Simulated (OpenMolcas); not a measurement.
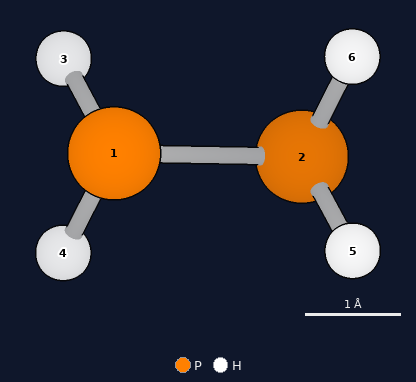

**Figure 1.** The input geometry (ball-and-stick view, seen on its broad side; atoms are numbered from 1 in the order of the input).

**Run report: P2H4, single-point calculation (part 1 of 2)**

The run: single-point calculation of P2H4, SMILES PP. Method and program: NEVPT2/STO-3G (OpenMolcas 26.06).

The geometry comes from this level: PBE0-D4/def2-TZVP.

What the program printed
```
--- Start Module: gateway ---

                                              &GATEWAY

                       available to each process: 1.9 GB of memory, 1 thread

++    Symmetry information:
      ---------------------

                    Character Table for C1

                             E
                    a        1  x, y, xy, Rz, z, xz, Ry, yz, Rx, I
--

++    Basis set information:
      ----------------------

      Basis set label: P.STO-3G.........

      Electronic valence basis set:
      ------------------
      Associated Effective Charge  15.000000 au
      Associated Actual Charge     15.000000 au
      Nuclear Model: Point charge

      Shell  nPrim  nBasis  Cartesian Spherical Contaminant
         s       9       3        X
         p       6       2        X

      Basis set label: H.STO-3G.........

      Electronic valence basis set:
      ------------------
      Associated Effective Charge   1.000000 au
      Associated Actual Charge      1.000000 au
      Nuclear Model: Point charge

      Shell  nPrim  nBasis  Cartesian Spherical Contaminant
         s       3       1        X
--

++    Molecular structure info:
      -------------------------

                    ************************************************
                    **** Cartesian Coordinates / bohr, angstrom ****
                    ************************************************

     Center  Label                x              y              z                     x              y              z
        1      P1               0.689939      -1.981945      -0.155524              0.365100      -1.048800      -0.082300
        2      P2              -0.690128       1.982512       0.147588             -0.365200       1.049100       0.078100
        3      H3              -0.939194      -2.875407       1.785791             -0.497000      -1.521600       0.945000
        4      H4              -1.081112      -2.632200      -2.069061             -0.572100      -1.392900      -1.094900
        5      H5               0.950154       2.881076      -1.781823              0.502800       1.524600      -0.942900
        6      H6               1.070341       2.625963       2.073030              0.566400       1.389600       1.097000

                    ***************************************
                    *    InterNuclear Distances / bohr    *
                    ***************************************

               1 P1            2 P2            3 H3            4 H4            5 H5            6 H6
    1 P1       0.000000
    2 P2       4.208726        0.000000
    3 H3       2.687202        5.132750        0.000000
    4 H4       2.687206        5.134390        3.865123        0.000000
    5 H5       5.134348        2.687112        7.030975        5.882581        0.000000
    6 H6       5.132638        2.687119        5.863942        7.030928        3.865154        0.000000

                    *******************************************
                    *    InterNuclear Distances / angstrom    *
                    *******************************************

               1 P1            2 P2            3 H3            4 H4            5 H5            6 H6
    1 P1       0.000000
    2 P2       2.227162        0.000000
    3 H3       1.422006        2.716134        0.000000
    4 H4       1.422008        2.717002        2.045335        0.000000
    5 H5       2.716980        1.421958        3.720632        3.112928        0.000000
    6 H6       2.716075        1.421962        3.103064        3.720607        2.045351        0.000000

                    **************************************
                    *    Valence Bond Angles / degree    *
                    **************************************
                          Atom centers                 Phi
                      3 H3       1 P1       4 H4        91.97
                      5 H5       2 P2       6 H6        91.98
--

            Nuclear Potential Energy             88.61905393 au

--- Stop Module: gateway /rc=_RC_ALL_IS_WELL_ ---

--- Start Module: seward ---

                                              &SEWARD

                       available to each process: 1.9 GB of memory, 1 thread

               SEWARD will generate:
                  Multipole Moment integrals up to order  2
                  Kinetic Energy integrals
                  Nuclear Attraction integrals (point charge)
                  One-Electron Hamiltonian integrals
                  Velocity integrals
                  Orbital angular momentum around ( -0.0001   0.0003  -0.0036 )
                  Velocity quadrupole around ( -0.0001   0.0003  -0.0036 )
                  Two-Electron Repulsion integrals

                   Integrals are discarded if absolute value <: 1.00E-14
                   Integral cutoff threshold is set to       <: 1.00E-16

            Nuclear Potential Energy             88.61905393 au

      Basis set specifications :
      Symmetry species         a
      Basis functions           22

--- Stop Module: seward /rc=_RC_ALL_IS_WELL_ ---
--- Module seward spent 1 second ---

--- Start Module: rasscf ---

                                              &RASSCF

                       available to each process: 1.9 GB of memory, 1 thread

      Header of the ONEINT file:
      --------------------------

      OrdInt status: non-squared

      Cartesian coordinates in angstrom:
      -----------------------------------------------------
      No.  Label        X            Y            Z
      -----------------------------------------------------
       1   P1         0.36510000  -1.04880000  -0.08230000
       2   P2        -0.36520000   1.04910000   0.07810000
       3   H3        -0.49700000  -1.52160000   0.94500000
       4   H4        -0.57210000  -1.39290000  -1.09490000
       5   H5         0.50280000   1.52460000  -0.94290000
       6   H6         0.56640000   1.38960000   1.09700000
      -----------------------------------------------------
      Nuclear repulsion energy =   88.61905393

++    Wave function specifications:
      -----------------------------

      Number of closed shell electrons          28
      Number of electrons in active shells       6
      Max number of holes in RAS1 space          0
      Max nr of electrons in RAS3 space          0
      Number of inactive orbitals               14
      Number of active orbitals                  6
      Number of secondary orbitals               2
      Spin quantum number                      0.0
      State symmetry                             1
--

++    Orbital specifications:
      -----------------------

      Symmetry species                           1
                                                 a
      Frozen orbitals                            0
      Inactive orbitals                         14
      Active orbitals                            6
      RAS1 orbitals                              0
      RAS2 orbitals                              6
      RAS3 orbitals                              0
      Secondary orbitals                         2
      Deleted orbitals                           0
      Number of basis functions                 22
--

++    CI expansion specifications:
      ----------------------------

      Number of CSFs                           175
      Number of spin combinations              210
      Number of determinants                   400
      Number of root(s) required                 1
      Root chosen for geometry opt.              1
      CI root used                               1

      highest root included in the CI            1
      max. size of the explicit Hamiltonian    175
--

++    Optimization specifications:
      ----------------------------

      RASSCF algorithm: Conventional
      Maximum number of macro iterations       200
      Maximum number of SX iterations          100
      Threshold for RASSCF energy            1.000E-08
      Threshold for max MO rotation          1.000E-01
      Threshold for max BLB element          1.000E-04
      Level shift parameter                  5.000E-01
      Make Quasi-Newton update
--

      The MO-coefficients are taken from the file:
      step2.RasOrb
      Title: RASSCF average (pseudo-natural) orbitals

      Total molecular charge    0.00

      ************************************************************************************************************************
      *                                            Wave function control section                                             *
      ************************************************************************************************************************

                                         RASSCF iterations: Energy and convergence statistics
                                         ----------------------------------------------------

          iter iter root      energy       change     param      element    value   shift minimum  type update hh:mm:ss
 Nr of preliminary CI iterations:   1
        1   1    3    1  -676.19366184    0.00E+00   8.19E-06   14  18 1 -1.22E-06   0.00   0.00    SX    NO    0:00:00
        2   1    3    1  -676.19366184   -3.96E-11  -4.69E-06   14  18 1 -7.87E-07   0.00   0.00    SX    NO    0:00:00
        3   1    2    1  -676.19366184   -1.42E-11  -2.86E-06   14  18 1 -4.86E-07   0.00   0.00    SX    NO    0:00:00
        4   1    2    1  -676.19366184   -4.66E-12  -1.77E-06   14  18 1 -2.90E-07   0.00   0.00    SX    NO    0:00:00
      Convergence after  4 iterations
        5   1    2    1  -676.19366184   -3.30E-12  -1.77E-06   14  18 1 -1.71E-07   0.00   0.00    SX    NO    0:00:00

      ************************************************************************************************************************
                                                      Wave function printout:
                       occupation of active orbitals, and spin coupling of open shells (u,d: Spin up or down)
      ************************************************************************************************************************

      Note: transformation to natural orbitals
      has been made, which may change the order of the CSFs.

      printout of CI-coefficients larger than  0.05 for root  1
      energy=    -676.193662
      conf/sym  111111     Coeff  Weight
             1  222000  -0.97366 0.94801
            13  220020   0.05894 0.00347
            16  220002   0.05311 0.00282
            21  2ud0ud  -0.11347 0.01288
            31  202020   0.05997 0.00360
            34  202002   0.05669 0.00321
            41  022200   0.13454 0.01810

      Natural orbitals and occupation numbers for root  1
      sym 1:   1.955610   1.969212   1.969323   0.044008   0.032015   0.029831

      ************************************************************************************************************************
      *                                                    Final results                                                     *
      ************************************************************************************************************************

++    Final optimization conditions:
      ------------------------------

      Average CI energy                            -676.19366184
      RASSCF energy for state  1                   -676.19366184
      Super-CI energy                                -0.00000000
      RASSCF energy change                           -0.00000000
      Max change in MO coefficients              -2.354E-06
      Max non-diagonal density matrix element    -1.769E-06
      Maximum BLB matrix element                 -1.713E-07
      (orbital pair  14,  18 in symmetry   1)
      Norm of electronic gradient            3.980E-07
--

      Final state energy(ies):
      ------------------------

::    RASSCF root number  1 Total energy:   -676.19366184

++    Molecular orbitals:
      -------------------

      Pseudonatural active orbitals and approximate occupation numbers

      Molecular orbitals for symmetry species 1: a
```

The OpenMolcas run behind this (6 atoms in its input) took 3.6 s (wall time) on one thread of AMD EPYC 7R43 (Zen 3). The command was `pymolcas step11.input > step11.log`. The host was shared with other jobs, which can slow a run.
